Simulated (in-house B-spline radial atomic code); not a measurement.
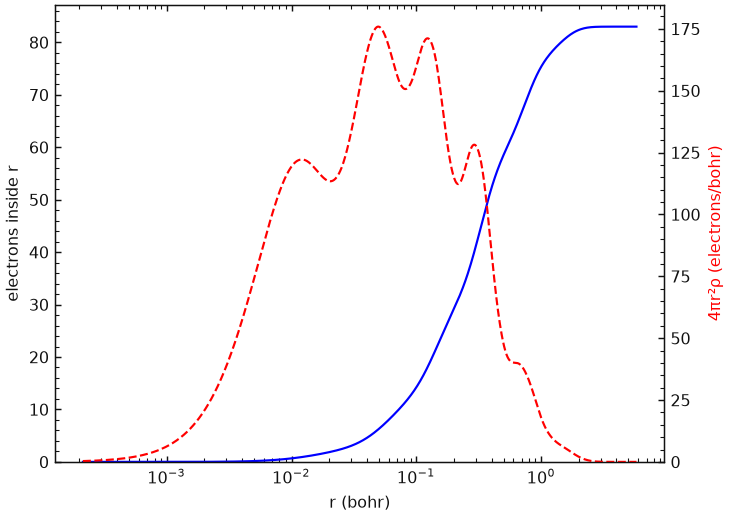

System: the plutonium ion Pu¹¹⁺, configuration [Xe] 4f14 5d10 6s2 6p2 6d1 (high spin). All numbers are computed, not measured: non-relativistic r2SCAN, spin-polarised, spherical fractional occupations, point nucleus, basis-set limit (an in-house B-spline radial code).

The plot shows the number of electrons inside radius r (solid) and the radial density 4πr²ρ (dashed).

Q: Describe it and give its main numbers.

Answer: The count levels off at 83 electrons. Half of them lie within 0.302 bohr, 90 % within 0.965 bohr and 99 % within 1.92 bohr. The radial density has minima at 0.020, 0.082 and 0.22 bohr, where the count stands at 1.9, 11.4 and 31.0; these part the shells that the density resolves.

The run behind this took 0.35 s on one thread (processor not recorded).
